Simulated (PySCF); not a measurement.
Input file:

```
{"job": {"kind": "uv", "xc": "B3LYP", "basis": "def2-SVPD", "nstates": 8, "ntriplets": 3}, "charge": 0, "multiplicity": 1}
C      2.776540    -0.133454     0.605110
C      1.411491    -0.296508     0.168350
C      0.267904    -0.402289    -0.184168
C     -1.087559    -0.553694    -0.605769
Cl    -1.138406    -0.640242    -2.410138
Cl    -1.743562    -2.105936     0.037463
Si    -2.281105     0.863356    -0.072026
F     -2.178954     0.955239     1.527098
H      3.080001    -0.995227     1.198523
H      3.433641    -0.049974    -0.259925
H      2.868276     0.766893     1.211848
H     -1.777480     2.126199    -0.577106
H     -3.635174     0.466121    -0.393688
```

Command:

```sh
OMP_NUM_THREADS=1 python probes_run.py task.json out
```

Geometry: GFN2-xTB.

All numbers below come from B3LYP/def2-SVPD, SCF density, gas phase (PySCF 2.14.0).

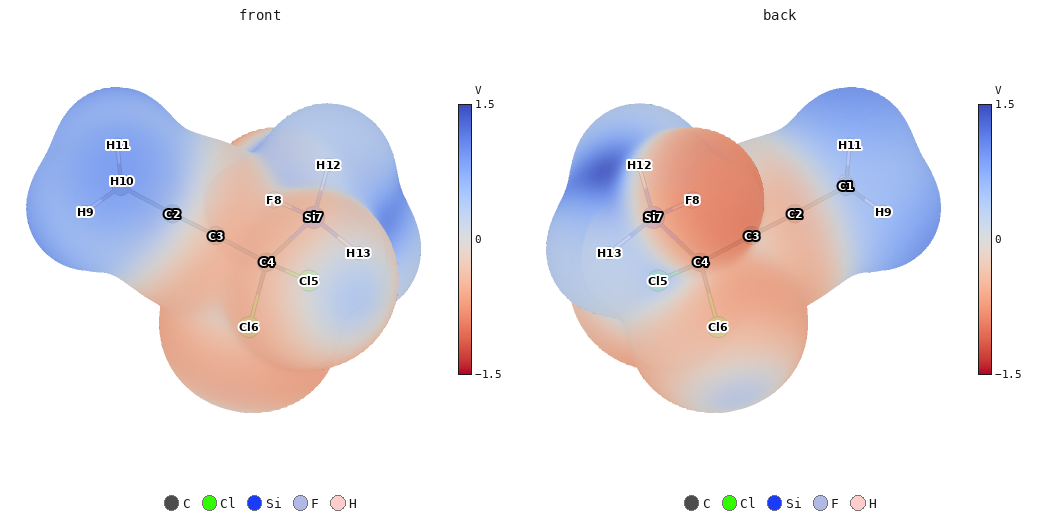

C$_{4}$H$_{5}$Cl$_{2}$FSi (SMILES CC#CC(Cl)(Cl)[SiH2]F). The electrostatic potential painted on the density surface at 0.001 e/bohr³, seen from the front and from behind; the colour scale runs from red (negative) to blue (positive).

> Which sites attract a positive test charge, and which a negative one?

A positive charge is drawn to the negative regions and a negative charge to the positive ones. The most negative region (about −0.9 V) lies over F8, the most positive (about +1.2 V) over Si7. Cl5 shows a σ-hole: about +0.4 V at the tip opposite its bond, against about −0.4 V on its flanks. Cl6 shows a σ-hole: about +0.3 V at the tip opposite its bond, against about −0.5 V on its flanks.

Timing: the TDDFT B3LYP/def2-SVPD run behind this (13 atoms in its input) took 93 s of wall time on one thread of Arm Neoverse N1, with a peak memory of 0.89 GiB. The host was shared, so the time is rough.
